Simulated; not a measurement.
# Cl4H3SiSn with multiplicity 2: two geometries relaxed, part 2 of 2

Are the two ends of the reaction (atom abstraction by a radical) separate minima, and which lies lower? Each is relaxed from a guess. Meant to form: Cl2–Si6; to break: Sn1–Cl2. The start is a guess near the saddle point, from which both ends are pulled out.

UKS PBE/def2-SVP. The steps go on from the part before.

**3. End point A**

It starts where the restrained run ended.

The input, input.yaml:

```yaml
crystal:
  periodic: [false, false, false]
  atoms:
    - { symbol: Sn, position_ang: [0.000438, 3.0e-06, -0.219458] }
    - { symbol: Cl, position_ang: [0.000135, -1.4e-05, 2.185321] }
    - { symbol: Cl, position_ang: [2.217845, 1.5e-05, -1.022882] }
    - { symbol: Cl, position_ang: [-1.107972, 1.920339, -1.023221] }
    - { symbol: Cl, position_ang: [-1.10796, -1.920335, -1.023233] }
    - { symbol: Si, position_ang: [-1.6e-05, -1.7e-05, 5.507585] }
    - { symbol: H, position_ang: [-0.78381, -1.220653, 5.890227] }
    - { symbol: H, position_ang: [1.448987, -0.068437, 5.890213] }
    - { symbol: H, position_ang: [-0.665246, 1.2891, 5.890147] }
magnetization:
  spin_polarized: true
  initial_magnetization: 1
basis:
  gaussian: { orbitals: def2-SVP }
hamiltonian:
  xc: pbe
relax:
  f_tol: 0.03
  max_steps: 50
```

Run with:

```console
dft run input.yaml --threads 4 --pin off --max-ram 5120MiB --backend cpu --events-out ev --progress --plain --runs-dir out
```

What it wrote (excerpt; [...] marks lines left out):

```text
Warning: RAYON_NUM_THREADS=4 ignored (pool sized by the plan → 4); use --threads N
[...]
Functional definition: PBE
[...]
1441 factors; their error is unknown
[...]
mean field -63808.33290683 eV, -2344.9129834847 hartree, gradient 1.4e-5 eV, S^2 0.753027; 0 other end points of the search recorded, 0 dependent functions left out
[...]
reference -63808.33295719 eV, -2344.9129853353 hartree; 54, 53 occupied and 77, 78 virtual orbitals, 1441 factors
relax step   1: F+E_penalty+E_count = -63808.33290683 eV  Δ(F+E_penalty+E_count) = +0.000e0 eV  max|allowed force component| = 2.777e-1 eV/Å  Δτ_max = 0.0000 Å  (31 SCF iters, accepted)
[...]
relax step   4: F+E_penalty+E_count = -63808.97914780 eV  Δ(F+E_penalty+E_count) = -3.215e-1 eV  max|allowed force component| = 1.965e0 eV/Å  Δτ_max = 0.1553 Å  (36 SCF iters, accepted)
[...]
Total energy: -63809.50902857 eV, -2344.9562051613 hartree
Atom 0 at     0.000292     0.000002    -0.217438 Å, force    -0.000034     0.000000     0.000456 eV/Å
Atom 1 at    -0.000054    -0.000057     3.142920 Å, force    -0.000016     0.000000     0.002516 eV/Å
Atom 2 at     2.244655     0.000030    -1.074995 Å, force     0.000293    -0.000002    -0.000333 eV/Å
Atom 3 at    -1.121399     1.943486    -1.076076 Å, force    -0.000138     0.000270    -0.000404 eV/Å
Atom 4 at    -1.121364    -1.943486    -1.076114 Å, force    -0.000141    -0.000269    -0.000404 eV/Å
Atom 5 at     0.000052    -0.000002     5.246555 Å, force     0.000016    -0.000002     0.003236 eV/Å
Atom 6 at    -0.769753    -1.198879     5.710012 Å, force     0.000324     0.000490    -0.001685 eV/Å
Atom 7 at     1.423252    -0.067233     5.709885 Å, force    -0.000576     0.000031    -0.001697 eV/Å
Atom 8 at    -0.653280     1.266141     5.709949 Å, force     0.000272    -0.000519    -0.001685 eV/Å
Dipole moment:    -0.000176     0.000003     0.993011 e Å
```

Run time: 38 s. Hardware: 4 threads of Arm Neoverse V2, shared host; peak memory 0.24 GiB.

The steps of the relaxation:

```
step  energy from step 1 (eV)  largest force component (eV/Å)
   1                   0.0000                          0.2777
   2                  -0.0954                          0.6639
   3                  -0.3247                          1.6499
   4                  -0.6462                          1.9654
   5                  -0.9460                          1.6309
   6                  -0.9900                          2.5758
   7                  -1.1550                          0.5667
   8                  -1.1681                          0.2635
   9                  -1.1757                          0.0489
  10                  -1.1760                          0.0386
  11                  -1.1761                          0.0032
 12x                  -1.1761                          0.0088
  13                  -1.1761                          0.0032
```

Step 1 is the start. 1 step was tried and not accepted (12; marked x where the table lists them).

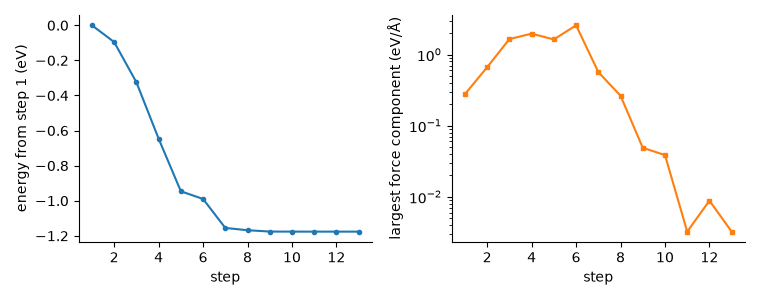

Energy and largest force along the relaxation.

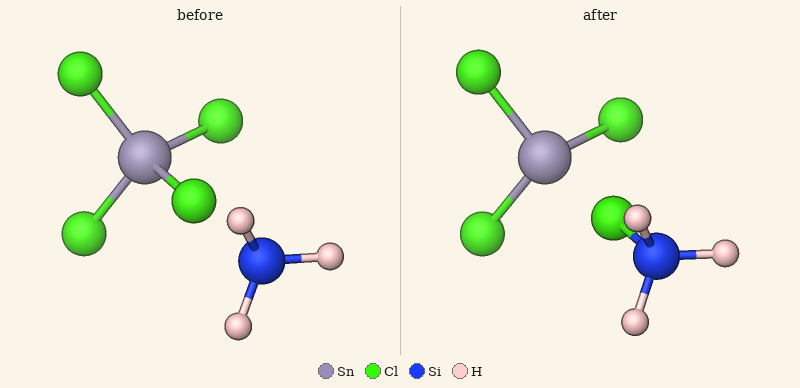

Before and after, at one scale.

After: Bond lengths: Sn1–Cl3 2.403 Å, Sn1–Cl4 2.403 Å, Sn1–Cl5 2.403 Å, Cl2–Si6 2.104 Å, Si6–H7 1.498 Å, Si6–H8 1.498 Å, Si6–H9 1.498 Å. Angles: Cl3–Sn1–Cl4 108.0°, Cl3–Sn1–Cl5 108.0°, Cl4–Sn1–Cl5 108.0°, Cl2–Si6–H7 108.0°, Cl2–Si6–H8 108.0°, Cl2–Si6–H9 108.0°, H7–Si6–H8 110.9°, H7–Si6–H9 110.9°, H8–Si6–H9 110.9°.

Pairs that crossed the distance rule for bonds on the way: came closer Cl2–Si6; moved apart Sn1–Cl2.

**4. A restrained relaxation towards end B**

Springs on the bonds that form and break draw the guess towards this end; the thresholds are loose.

The input, input.yaml:

```yaml
crystal:
  periodic: [false, false, false]
  atoms:
    - { symbol: Sn, position_ang: [0.0, 0.0, 0.0] }
    - { symbol: Cl, position_ang: [0.0, 0.0, 2.66] }
    - { symbol: Cl, position_ang: [2.2726, 0.0, -0.8025] }
    - { symbol: Cl, position_ang: [-1.1351, 1.9666, -0.8025] }
    - { symbol: Cl, position_ang: [-1.1351, -1.9666, -0.8025] }
    - { symbol: Si, position_ang: [0.0, 0.0, 5.09] }
    - { symbol: H, position_ang: [-0.7436, -1.1581, 5.5774] }
    - { symbol: H, position_ang: [1.3747, -0.0649, 5.5774] }
    - { symbol: H, position_ang: [-0.6311, 1.223, 5.5774] }
magnetization:
  spin_polarized: true
  initial_magnetization: 1
basis:
  gaussian: { orbitals: def2-SVP }
hamiltonian:
  xc: pbe
relax:
  f_tol: 0.15
  max_steps: 25
  restrain:
    - { distance: [1, 5], at: 2.13, k: 30.0 }
    - { distance: [0, 1], at: 3.61, k: 30.0 }
```

Run with:

```console
dft run input.yaml --threads 4 --pin off --max-ram 5120MiB --backend cpu --events-out ev --progress --plain --runs-dir out
```

What it wrote (excerpt; [...] marks lines left out):

```text
Warning: RAYON_NUM_THREADS=4 ignored (pool sized by the plan → 4); use --threads N
[...]
Functional definition: PBE
[...]
1441 factors; their error is unknown
[...]
mean field -63808.91307692 eV, -2344.9343043420 hartree, gradient 2.6e-5 eV, S^2 0.752042; 0 other end points of the search recorded, 0 dependent functions left out
[...]
reference -63808.91312450 eV, -2344.9343060907 hartree; 54, 53 occupied and 77, 78 virtual orbitals, 1441 factors
relax step   1: F+E_penalty+E_count = -63808.91307692 eV  Δ(F+E_penalty+E_count) = +0.000e0 eV  max|allowed force component| = 1.990e0 eV/Å  E_restraint = 14.88750000 eV  max|allowed force component, restraints' pulls added| = 3.949e1 eV/Å  Δτ_max = 0.0000 Å  (30 SCF iters, accepted)
[...]
Total energy: -63809.49570394 eV, -2344.9557154901 hartree
Atom 0 at     0.000663    -0.000001    -0.356973 Å, force     0.000233     0.000000    -0.037623 eV/Å
Atom 1 at    -0.000486     0.000008     3.251228 Å, force     0.000066     0.000004     0.276404 eV/Å
Atom 2 at     2.242589    -0.000005    -1.230473 Å, force    -0.054208    -0.000003     0.035075 eV/Å
Atom 3 at    -1.120135     1.941737    -1.230276 Å, force     0.026971    -0.047002     0.034888 eV/Å
Atom 4 at    -1.120141    -1.941736    -1.230274 Å, force     0.026966     0.047003     0.034888 eV/Å
Atom 5 at    -0.000084     0.000000     5.370736 Å, force    -0.000059    -0.000007    -0.344997 eV/Å
Atom 6 at    -0.770062    -1.199320     5.833707 Å, force     0.003218     0.004994     0.000460 eV/Å
Atom 7 at     1.423666    -0.067232     5.833325 Å, force    -0.005915     0.000286     0.000443 eV/Å
Atom 8 at    -0.653610     1.266549     5.833699 Å, force     0.002728    -0.005276     0.000461 eV/Å
Dipole moment:    -0.000066    -0.000001     0.956291 e Å
```

Wall time 21 s (4 threads of Arm Neoverse V2, shared host); peak memory 0.25 GiB.

Relaxation path:

```
step  energy from step 1 (eV)  largest force component (eV/Å)
   1                   0.0000                          1.9899
   2                  -0.3561                          1.3883
   3                  -0.3473                          1.2776
   4                  -0.4903                          0.5397
   5                  -0.5705                          0.3319
   6                  -0.5826                          0.3450
```

Step 1 is the start. Energies and forces in the table leave out the springs, which the log lists apart; the run stops on the force with the springs' pull added.

After: Bond lengths: Sn1–Cl3 2.406 Å, Sn1–Cl4 2.406 Å, Sn1–Cl5 2.406 Å, Cl2–Si6 2.120 Å, Si6–H7 1.499 Å, Si6–H8 1.499 Å, Si6–H9 1.499 Å. Angles: Cl3–Sn1–Cl4 107.6°, Cl3–Sn1–Cl5 107.6°, Cl4–Sn1–Cl5 107.6°, Cl2–Si6–H7 108.0°, Cl2–Si6–H8 108.0°, Cl2–Si6–H9 108.0°, H7–Si6–H8 110.9°, H7–Si6–H9 110.9°, H8–Si6–H9 110.9°.

Pairs that crossed the distance rule for bonds on the way: moved apart Sn1–Cl2.

**5. Relaxing end B**

It starts where the restrained run ended.

The input, input.yaml:

```yaml
crystal:
  periodic: [false, false, false]
  atoms:
    - { symbol: Sn, position_ang: [0.000663, -1.0e-06, -0.356973] }
    - { symbol: Cl, position_ang: [-0.000486, 8.0e-06, 3.251228] }
    - { symbol: Cl, position_ang: [2.242589, -5.0e-06, -1.230473] }
    - { symbol: Cl, position_ang: [-1.120135, 1.941737, -1.230276] }
    - { symbol: Cl, position_ang: [-1.120141, -1.941736, -1.230274] }
    - { symbol: Si, position_ang: [-8.4e-05, 0.0, 5.370736] }
    - { symbol: H, position_ang: [-0.770062, -1.19932, 5.833707] }
    - { symbol: H, position_ang: [1.423666, -0.067232, 5.833325] }
    - { symbol: H, position_ang: [-0.65361, 1.266549, 5.833699] }
magnetization:
  spin_polarized: true
  initial_magnetization: 1
basis:
  gaussian: { orbitals: def2-SVP }
hamiltonian:
  xc: pbe
relax:
  f_tol: 0.03
  max_steps: 50
output:
  orbitals: {}
```

Run with:

```console
dft run input.yaml --threads 4 --pin off --max-ram 5120MiB --backend cpu --events-out ev --progress --plain --runs-dir out
```

What it wrote (excerpt; [...] marks lines left out):

```text
Warning: RAYON_NUM_THREADS=4 ignored (pool sized by the plan → 4); use --threads N
[...]
Functional definition: PBE
[...]
1441 factors; their error is unknown
[...]
mean field -63809.49565340 eV, -2344.9557136327 hartree, gradient 1.8e-5 eV, S^2 0.751697; 3 other end points of the search recorded, 0 dependent functions left out
[...]
reference -63809.49570376 eV, -2344.9557154836 hartree; 54, 53 occupied and 77, 78 virtual orbitals, 1441 factors
relax step   1: F+E_penalty+E_count = -63809.49565340 eV  Δ(F+E_penalty+E_count) = +0.000e0 eV  max|allowed force component| = 3.450e-1 eV/Å  Δτ_max = 0.0000 Å  (80 SCF iters, accepted)
[...]
relax step   2: F+E_penalty+E_count = -63809.50753228 eV  Δ(F+E_penalty+E_count) = -1.188e-2 eV  max|allowed force component| = 7.136e-2 eV/Å  Δτ_max = 0.1685 Å  (29 SCF iters, accepted)
[...]
Total energy: -63809.50881309 eV, -2344.9561972425 hartree
Atom 0 at     0.000667    -0.000002    -0.232042 Å, force    -0.000096    -0.000000     0.011779 eV/Å
Atom 1 at    -0.000469     0.000013     3.158435 Å, force    -0.000013     0.000005    -0.014032 eV/Å
Atom 2 at     2.242983    -0.000009    -1.092687 Å, force     0.006067    -0.000002    -0.000175 eV/Å
Atom 3 at    -1.120406     1.941923    -1.092740 Å, force    -0.003001     0.005274    -0.000265 eV/Å
Atom 4 at    -1.120419    -1.941920    -1.092737 Å, force    -0.003004    -0.005273    -0.000264 eV/Å
Atom 5 at    -0.000052     0.000000     5.261264 Å, force     0.000008    -0.000006    -0.022796 eV/Å
Atom 6 at    -0.770322    -1.199790     5.721867 Å, force     0.003083     0.004780     0.008591 eV/Å
Atom 7 at     1.424253    -0.067254     5.721475 Å, force    -0.005659     0.000271     0.008567 eV/Å
Atom 8 at    -0.653835     1.267038     5.721863 Å, force     0.002615    -0.005049     0.008594 eV/Å
Dipole moment:    -0.000016    -0.000002     0.987167 e Å
```

It took 14 s on 4 threads of Arm Neoverse V2, shared host; peak memory 0.25 GiB.

Step by step:

```
step  energy from step 1 (eV)  largest force component (eV/Å)
   1                   0.0000                          0.3450
   2                  -0.0119                          0.0714
   3                  -0.0131                          0.0228
```

Step 1 is the start.

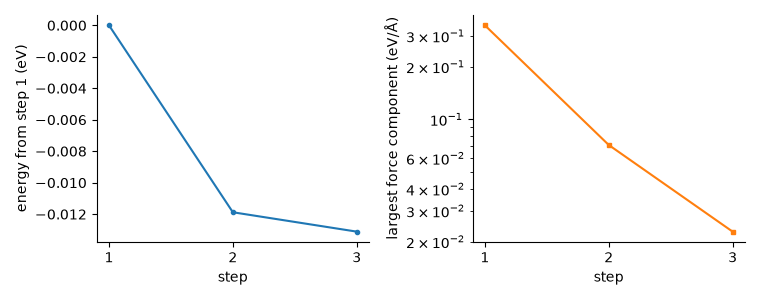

How energy and force went from step to step.

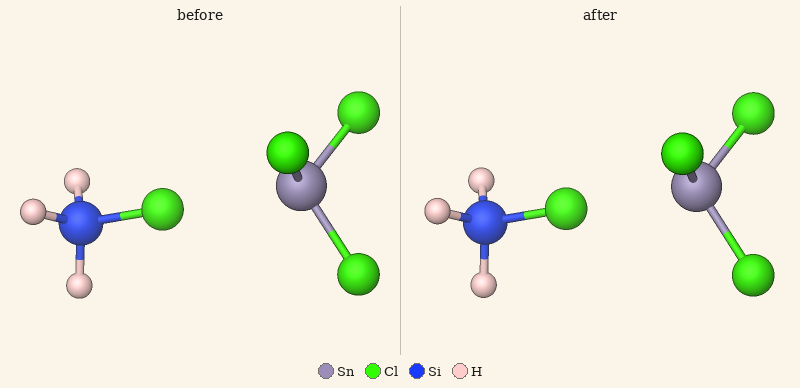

The structure before (left) and after (right), drawn at the same scale.

After: Bond lengths: Sn1–Cl3 2.402 Å, Sn1–Cl4 2.402 Å, Sn1–Cl5 2.402 Å, Cl2–Si6 2.103 Å, Si6–H7 1.498 Å, Si6–H8 1.498 Å, Si6–H9 1.498 Å. Angles: Cl3–Sn1–Cl4 107.9°, Cl3–Sn1–Cl5 107.9°, Cl4–Sn1–Cl5 107.9°, Cl2–Si6–H7 107.9°, Cl2–Si6–H8 107.9°, Cl2–Si6–H9 107.9°, H7–Si6–H8 111.0°, H7–Si6–H9 111.0°, H8–Si6–H9 111.0°.

**6. Summary of results**

This closing draws on all 2 parts.

| quantity | value |
| --- | --- |
| end A | 11 moves, 1.176 eV lower |
| end B | 2 moves, 0.013 eV lower |
| largest difference between the ends | 0.02 Å |
| end B relative to end A | +0.000 eV |

**Reading.** The two relaxations end at one structure, within 0.02 Å: no second minimum was found from this start, which doesn't rule one out.
